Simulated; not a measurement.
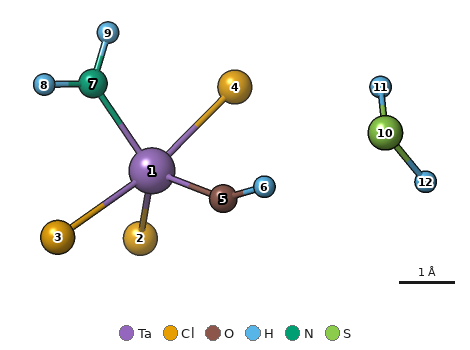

The input geometry (ball-and-stick view, seen at a tilt; atoms are numbered from 1 in the order of the input). Sticks mark near contacts. Bond lengths as drawn: Cl–Ta 2.34 to 2.40 Å, H–N 1.00 Å, H–O 0.95 Å, H–S 1.33 to 1.34 Å, N–Ta 1.96 Å and O–Ta 1.84 Å.

## Nudged elastic band of TaNH₅SCl₃O (part 1 of 2)

- system: TaNH₅SCl₃O
- method: RHF/def2-SVP

One setting was made poor on purpose. It belongs to a series of runs on one base structure; here: band between the two ends. Figures and captions count atoms from 1; the log counts them from 0 in places.

### Log
```
Engine: dft, aarch64-unknown-linux-gnu
Functional definition: HF
  exchange = exact_x
  correlation = 0
1618 factors; integrals over basis functions are off by at most 3.4e-4 eV
mean field evaluation 1: about -53442.4088 eV, gradient 5.7e1 eV
mean field evaluation 2: about -53442.6126 eV, gradient 5.7e1 eV
mean field evaluation 4: about -53449.9955 eV, gradient 5.1e0 eV
mean field evaluation 8: about -53450.1038 eV, gradient 6.5e-1 eV
mean field -53450.10532404 eV, -1964.2551408760 hartree, gradient 6.3e-5 eV, S^2 0.000000; 0 other end points of the search recorded, 0 dependent functions left out
the calculation of the forces begins
reference -53450.10532404 eV, -1964.2551408760 hartree; 50, 50 occupied and 107, 107 virtual orbitals, 1618 factors
1621 factors; integrals over basis functions are off by at most 7.4e-4 eV
mean field evaluation 16: about -53444.2511 eV, gradient 5.0e1 eV
mean field -53449.36819966 eV, -1964.2280520547 hartree, gradient 2.4e-5 eV, S^2 0.000000; 0 other end points of the search recorded, 0 dependent functions left out
[... from here on the field's lines of each further geometry are left out, up to the last ...]
NEB iter   1: max|band force component| = 2.585e1 eV/Å  barrier→ = 14.9802 eV  barrier← = 14.2431 eV  Δτ_max = 0.2000 Å  (454 SCF iters)
NEB iter   2: max|band force component| = 1.242e1 eV/Å  barrier→ = 7.0649 eV  barrier← = 6.3278 eV  Δτ_max = 0.2000 Å  (403 SCF iters)
NEB iter   3: max|band force component| = 5.637e0 eV/Å  barrier→ = 3.5358 eV  barrier← = 2.7986 eV  Δτ_max = 0.2000 Å  (385 SCF iters)
NEB iter   4: max|band force component| = 3.113e0 eV/Å  barrier→ = 2.4502 eV  barrier← = 1.7131 eV  Δτ_max = 0.2000 Å  (377 SCF iters)
NEB iter   5: max|band force component| = 1.945e0 eV/Å  barrier→ = 1.8049 eV  barrier← = 1.0677 eV  Δτ_max = 0.2000 Å  (370 SCF iters)
NEB iter   6: max|band force component| = 4.489e0 eV/Å  barrier→ = 1.7020 eV  barrier← = 0.9649 eV  Δτ_max = 0.1029 Å  (368 SCF iters)
NEB iter   7: max|band force component| = 1.032e0 eV/Å  barrier→ = 1.2963 eV  barrier← = 0.5592 eV  Δτ_max = 0.2000 Å  (365 SCF iters)
NEB iter   8: max|band force component| = 5.592e-1 eV/Å  barrier→ = 1.2537 eV  barrier← = 0.5166 eV  Δτ_max = 0.1990 Å  (362 SCF iters)
NEB iter   9: max|band force component| = 1.175e0 eV/Å  barrier→ = 1.2702 eV  barrier← = 0.5330 eV  Δτ_max = 0.1002 Å  (366 SCF iters)
NEB iter  10: max|band force component| = 5.524e-1 eV/Å  barrier→ = 1.2486 eV  barrier← = 0.5115 eV  Δτ_max = 0.1973 Å  (362 SCF iters)
NEB iter  11: max|band force component| = 4.603e-1 eV/Å  barrier→ = 1.2548 eV  barrier← = 0.5177 eV  CI = image 8  Δτ_max = 0.1981 Å  (370 SCF iters)
NEB iter  12: max|band force component| = 3.946e-1 eV/Å  barrier→ = 1.2617 eV  barrier← = 0.5245 eV  CI = image 8  Δτ_max = 0.2000 Å  (371 SCF iters)
NEB iter  13: max|band force component| = 7.851e-1 eV/Å  barrier→ = 1.3048 eV  barrier← = 0.5676 eV  CI = image 8  Δτ_max = 0.1020 Å  (364 SCF iters)
NEB iter  14: max|band force component| = 8.762e-1 eV/Å  barrier→ = 1.4157 eV  barrier← = 0.6786 eV  CI = image 8  Δτ_max = 0.0994 Å  (372 SCF iters)
NEB iter  15: max|band force component| = 9.038e-1 eV/Å  barrier→ = 1.4350 eV  barrier← = 0.6979 eV  CI = image 8  Δτ_max = 0.1340 Å  (373 SCF iters)
NEB iter  16: max|band force component| = 1.044e0 eV/Å  barrier→ = 1.5836 eV  barrier← = 0.8465 eV  CI = image 8  Δτ_max = 0.0675 Å  (372 SCF iters)
NEB iter  17: max|band force component| = 8.196e-1 eV/Å  barrier→ = 1.5836 eV  barrier← = 0.8465 eV  CI = image 8  Δτ_max = 0.1312 Å  (360 SCF iters)
NEB iter  18: max|band force component| = 4.588e-1 eV/Å  barrier→ = 1.5856 eV  barrier← = 0.8485 eV  CI = image 8  Δτ_max = 0.1143 Å  (357 SCF iters)
NEB iter  19: max|band force component| = 4.344e-1 eV/Å  barrier→ = 1.5769 eV  barrier← = 0.8398 eV  CI = image 8  Δτ_max = 0.1348 Å  (355 SCF iters)
NEB iter  20: max|band force component| = 1.907e0 eV/Å  barrier→ = 1.5675 eV  barrier← = 0.8304 eV  CI = image 8  Δτ_max = 0.0678 Å  (371 SCF iters)
NEB iter  21: max|band force component| = 4.654e-1 eV/Å  barrier→ = 1.5682 eV  barrier← = 0.8310 eV  CI = image 8  Δτ_max = 0.1250 Å  (348 SCF iters)
NEB iter  22: max|band force component| = 2.528e-1 eV/Å  barrier→ = 1.5666 eV  barrier← = 0.8294 eV  CI = image 8  Δτ_max = 0.1383 Å  (363 SCF iters)
NEB iter  23: max|band force component| = 1.994e0 eV/Å  barrier→ = 1.5665 eV  barrier← = 0.8294 eV  CI = image 8  Δτ_max = 0.0695 Å  (374 SCF iters)
NEB iter  24: max|band force component| = 5.715e-1 eV/Å  barrier→ = 1.5664 eV  barrier← = 0.8292 eV  CI = image 8  Δτ_max = 0.0561 Å  (368 SCF iters)
NEB iter  25: max|band force component| = 1.959e-1 eV/Å  barrier→ = 1.5663 eV  barrier← = 0.8292 eV  CI = image 8  Δτ_max = 0.1374 Å  (361 SCF iters)
NEB iter  26: max|band force component| = 7.094e-1 eV/Å  barrier→ = 1.5663 eV  barrier← = 0.8292 eV  CI = image 8  Δτ_max = 0.0684 Å  (360 SCF iters)
NEB iter  27: max|band force component| = 2.687e-1 eV/Å  barrier→ = 1.5663 eV  barrier← = 0.8291 eV  CI = image 8  Δτ_max = 0.0706 Å  (354 SCF iters)
NEB iter  28: max|band force component| = 7.645e-1 eV/Å  barrier→ = 1.5662 eV  barrier← = 0.8291 eV  CI = image 8  Δτ_max = 0.0362 Å  (344 SCF iters)
NEB iter  29: max|band force component| = 1.052e-1 eV/Å  barrier→ = 1.5662 eV  barrier← = 0.8291 eV  CI = image 8  Δτ_max = 0.0726 Å  (356 SCF iters)
NEB iter  30: max|band force component| = 3.118e-1 eV/Å  barrier→ = 1.5662 eV  barrier← = 0.8291 eV  CI = image 8  Δτ_max = 0.0361 Å  (364 SCF iters)
NEB iter  31: max|band force component| = 9.481e-2 eV/Å  barrier→ = 1.5662 eV  barrier← = 0.8291 eV  CI = image 8  Δτ_max = 0.0709 Å  (355 SCF iters)
NEB iter  32: max|band force component| = 2.185e-1 eV/Å  barrier→ = 1.5662 eV  barrier← = 0.8290 eV  CI = image 8  Δτ_max = 0.0360 Å  (365 SCF iters)
NEB iter  33: max|band force component| = 1.153e0 eV/Å  barrier→ = 1.5662 eV  barrier← = 0.8290 eV  CI = image 8  Δτ_max = 0.0180 Å  (346 SCF iters)
NEB iter  34: max|band force component| = 2.807e-1 eV/Å  barrier→ = 1.5661 eV  barrier← = 0.8290 eV  CI = image 8  Δτ_max = 0.0359 Å  (358 SCF iters)
NEB iter  35: max|band force component| = 1.138e-1 eV/Å  barrier→ = 1.5661 eV  barrier← = 0.8290 eV  CI = image 8  Δτ_max = 0.0567 Å  (331 SCF iters)
NEB iter  36: max|band force component| = 1.288e-1 eV/Å  barrier→ = 1.5661 eV  barrier← = 0.8290 eV  CI = image 8  Δτ_max = 0.0287 Å  (305 SCF iters)
NEB iter  37: max|band force component| = 1.156e-1 eV/Å  barrier→ = 1.5661 eV  barrier← = 0.8290 eV  CI = image 8  Δτ_max = 0.0143 Å  (304 SCF iters)
NEB iter  38: max|band force component| = 5.749e-2 eV/Å  barrier→ = 1.5661 eV  barrier← = 0.8290 eV  CI = image 8  Δτ_max = 0.0143 Å  (331 SCF iters)
NEB iter  39: max|band force component| = 5.798e-2 eV/Å  barrier→ = 1.5661 eV  barrier← = 0.8290 eV  CI = image 8  Δτ_max = 0.0071 Å  (345 SCF iters)
NEB iter  40: max|band force component| = 6.408e-2 eV/Å  barrier→ = 1.5661 eV  barrier← = 0.8290 eV  CI = image 8  Δτ_max = 0.0036 Å  (309 SCF iters)
the calculation of the forces begins
reference -53449.19815290 eV, -1964.2218029512 hartree; 50, 50 occupied and 107, 107 virtual orbitals, 1624 factors
1621 factors; integrals over basis functions are off by at most 1.3e-3 eV
mean field -53448.53922928 eV, -1964.1975879548 hartree, gradient 2.4e-5 eV, S^2 0.000000; 1 other end points of the search recorded, 0 dependent functions left out
the calculation of the forces begins
reference -53448.53922928 eV, -1964.1975879548 hartree; 50, 50 occupied and 107, 107 virtual orbitals, 1621 factors
NEB iter  41: max|band force component| = 3.625e-2 eV/Å  barrier→ = 1.5661 eV  barrier← = 0.8290 eV  CI = image 8  Δτ_max = 0.0000 Å  (666 SCF iters)
```

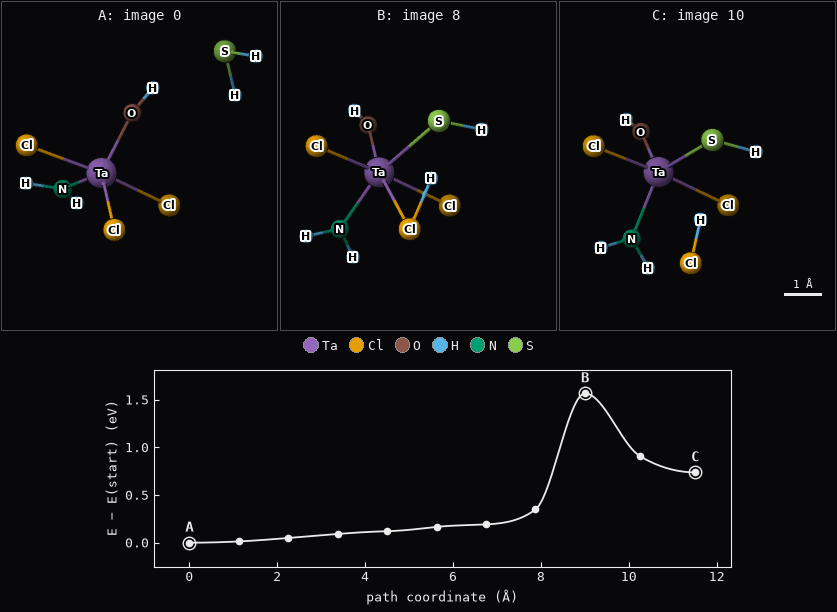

Images of the last band (counted from 0; ball-and-stick, seen at a tilt) above the energy along the path; the line is a cubic interpolation that uses the forces. The highest image is number 8, 1.566 eV above the start and 0.829 eV above the end (the climbing image); the end lies 0.737 eV above the start. The path is 11.51 Å long. The band converged in 41 iterations.

```
Total energy: -53448.53922928 eV, -1964.1975879548 hartree
Atom 0 at    -0.158226     0.251859    -0.273107 Å, force    -0.000366     0.001452    -0.000838 eV/Å
Atom 1 at     2.496573    -0.637729    -0.043345 Å, force    -0.000052     0.000185    -0.000141 eV/Å
Atom 2 at     0.072001     0.749550     2.021490 Å, force     0.000116     0.000173    -0.000138 eV/Å
Atom 3 at     0.098252    -0.302861    -2.560802 Å, force    -0.000117     0.000051    -0.000017 eV/Å
Atom 4 at    -1.723113     1.187074    -0.506882 Å, force    -0.000695    -0.004406     0.001477 eV/Å
Atom 5 at    -2.653801     1.337090    -0.537517 Å, force     0.001022     0.002657    -0.000945 eV/Å
Atom 6 at    -0.702782    -1.577041     0.142877 Å, force     0.000134    -0.000103     0.000013 eV/Å
Atom 7 at    -0.773062    -1.943133     1.076485 Å, force    -0.000033     0.000020     0.000014 eV/Å
Atom 8 at    -0.773836    -2.311224    -0.540247 Å, force    -0.000030    -0.000023     0.000020 eV/Å
Atom 9 at     1.574563     2.272782    -0.624828 Å, force     0.000605     0.000148     0.000264 eV/Å
Atom 10 at     1.675156     2.241247    -1.956646 Å, force    -0.000303    -0.000324     0.000080 eV/Å
Atom 11 at     2.459273     0.841884    -0.321579 Å, force    -0.000281     0.000169     0.000212 eV/Å
Dipole moment:    -0.824487    -0.257480    -0.121420 e Å
this run last wrote the band of iteration 41 to [file]
```

### The last band as extended XYZ (Å, eV, eV/Å)
```
12
Properties=species:S:1:pos:R:3:forces:R:3 image=0 energy=-53450.10532
Ta    0.3270   -0.8802    0.4283   -0.0044   0.0031   0.0014
Cl    2.1844   -2.2582    0.7923   -0.0029   0.0010   0.0006
Cl   -0.3229   -0.9814    2.7032    0.0018  -0.0018  -0.0058
Cl    0.6586   -0.9585   -1.9473   -0.0004  -0.0002   0.0042
O     0.5944    0.9439    0.4322   -0.0062  -0.0028  -0.0094
H     0.5005    1.7928    0.0088    0.0042  -0.0031   0.0063
N    -1.4475   -1.6082    0.0193   -0.0072  -0.0030   0.0090
H    -2.1332   -1.8339    0.7172    0.0128   0.0058  -0.0069
H    -1.7833   -1.7828   -0.9101    0.0033   0.0013   0.0001
S     0.5601    3.5012   -1.8177   -0.0040  -0.0079  -0.0088
H     0.5663    2.5241   -2.7287   -0.0003   0.0071   0.0087
H     1.8866    3.6507   -1.8216    0.0033   0.0005   0.0007
12
Properties=species:S:1:pos:R:3:forces:R:3 image=1 energy=-53450.09222
Ta    0.2058   -0.7772    0.3839    0.0010  -0.0041   0.0015
Cl    2.2774   -1.8352    0.6446   -0.0004  -0.0096   0.0056
Cl   -0.2771   -0.9263    2.6952   -0.0027  -0.0015   0.0007
Cl    0.4178   -0.8471   -2.0058    0.0059  -0.0024   0.0022
O     0.1830    1.0652    0.3459    0.0088  -0.0017   0.0039
H     0.1315    1.8982   -0.1132    0.0063  -0.0007  -0.0005
N    -1.4461   -1.7946    0.0926    0.0000   0.0032  -0.0024
H    -2.0439   -2.1110    0.8345   -0.0035   0.0036  -0.0016
H    -1.8140   -2.0249   -0.8121    0.0004   0.0034  -0.0022
S     0.8578    3.5118   -1.9015   -0.0065   0.0016  -0.0016
H     0.9583    2.4886   -2.7539   -0.0048   0.0008  -0.0008
H     2.1406    3.4621   -1.5344   -0.0043   0.0072  -0.0050
```

The run behind this (12 atoms in its input) took 17 min on 4 threads of Arm Neoverse V1, with a peak memory of 0.54 GiB. The command was `dft run input.yaml --threads 4 --pin off --max-ram 5120MiB --backend cpu --events-out ev --progress --plain --runs-dir out`. The host was shared with other jobs. The program was a development build.
